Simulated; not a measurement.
# C2H3F2Ga (SMILES C=[CH][Ga]([F])[F]): what the fields show

```tsv
atom	x (Å)	y (Å)	z (Å)
C	0.3344	-0.3519	1.3428
C	-0.1312	-0.6977	0.1455
Ga	-0.2464	0.6016	-1.2635
F	-0.8244	0.3194	-2.8843
F	0.2451	2.2613	-1.0256
H	0.6615	0.6586	1.5684
H	0.4088	-1.0713	2.1546
H	-0.4478	-1.7200	-0.0380
```

Geometry: PBE0-D4/def2-TZVP.

Level of theory: RKS PBE0-D4/def2-TZVPP.

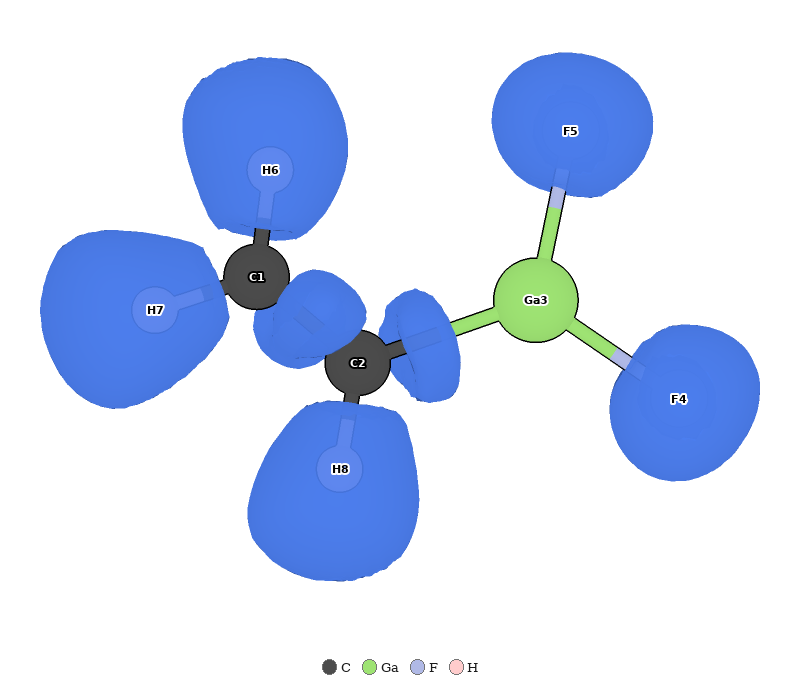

Figure 1. Isosurface of the electron localisation function at 0.75 (blue), seen at a tilt. Only the valence region is drawn (cores and ρ < 0.01 e/Å³ removed).

> What do the ELF domains correspond to?

The ELF exceeds this value in one region between bonded C–C atoms (shared pairs), three regions around hydrogen nuclei, one lobe of the valence shell of C pointing towards Ga (polar bonds) and two regions wrapped around F (the valence shell of each). Profiles from the grid: C–C (1.33 Å): the ELF peaks at about 0.90 between the atoms: a multiple bond. Ga–F (1.74 Å): the ELF peaks at about 0.80 in the valence shell of F, 0.6 Å from its nucleus, and is about 0.20 at the midpoint.

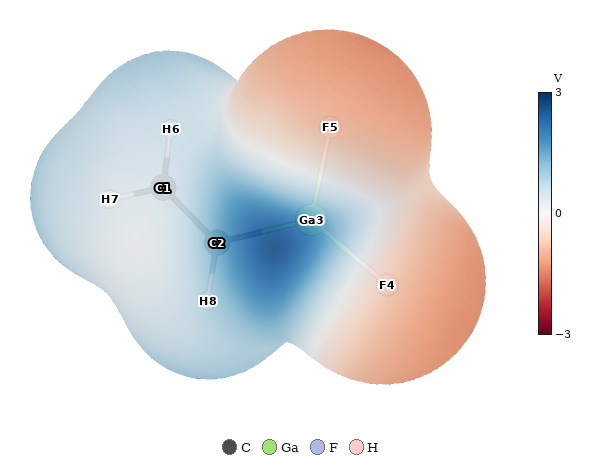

Figure 2. The molecular electrostatic potential painted on the density surface at 0.001 e/bohr³, seen at a tilt; the colour scale runs from red (negative) to blue (positive).

> Where is the surface potential most negative and most positive?

The most negative region (about −1.3 V, or −30 kcal/mol for a unit charge) lies over F4 and F5, the most positive (about +2.5 V, or +58 kcal/mol for a unit charge) over Ga3.

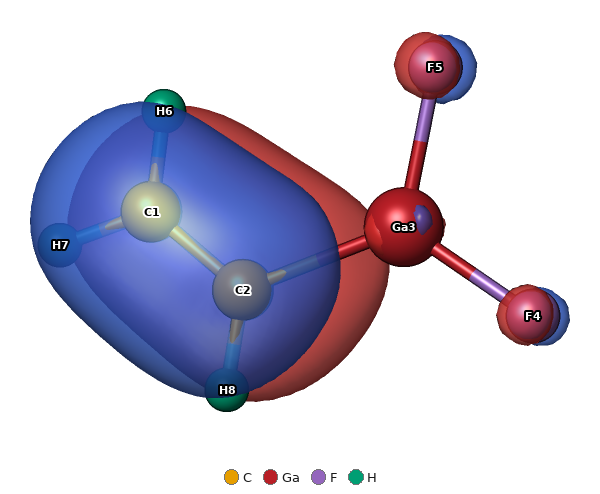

Figure 3. The HOMO at ±0.08 Å⁻³ᐟ² (blue and red are the two phases), seen at an oblique angle.

> Describe this orbital and give its energy.

By Hirshfeld shares it lies mainly on C2 (about 45 %), C1 (about 40 %) and Ga3 (about 5 %); it changes sign across the molecular plane (π type); π-bonding across C1–C2. Its energy is −8.95 eV.

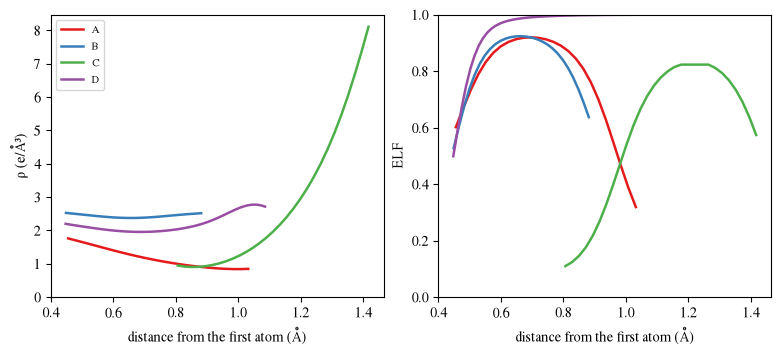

Figure 4. Total electron density and ELF along straight lines between neighbouring atoms. The curves leave out the atomic cores.

> Which curve belongs to which contact (C–C, C–Ga, C–H and Ga–F)? The first atom named is at distance zero.

Curve A: C–Ga (1.92 Å): the density is about 0.85 e/Å³ at the midpoint; the ELF peaks at about 0.90 in the valence shell of C, 0.7 Å from its nucleus, and is about 0.55 at the midpoint. Curve B: C–C (1.33 Å): the density is about 2.4 e/Å³ at the midpoint; the ELF peaks at about 0.90 between the atoms; a multiple bond. Curve C: Ga–F (1.74 Å): ρ at the midpoint is about 0.91 e/Å³; the ELF peaks at about 0.80 in the valence shell of F, 0.6 Å from its nucleus, and is about 0.20 at the midpoint. Curve D: C–H (1.09 Å): ρ is about 2.1 e/Å³ halfway; the ELF climbs to about 1 towards the hydrogen, as it does in any bond to H (an ordinary covalent bond to hydrogen).

A run of the PBE0-D4/def2-TZVPP single point behind this (8 atoms in its input) needed 1.3 s of wall time on 4 threads of Intel Xeon 6975P-C. Command: `dft run in.yaml --threads 4 --pin off --events-out ev --progress --plain --max-ram 10444MiB`. The host was shared, and the program was a development build.
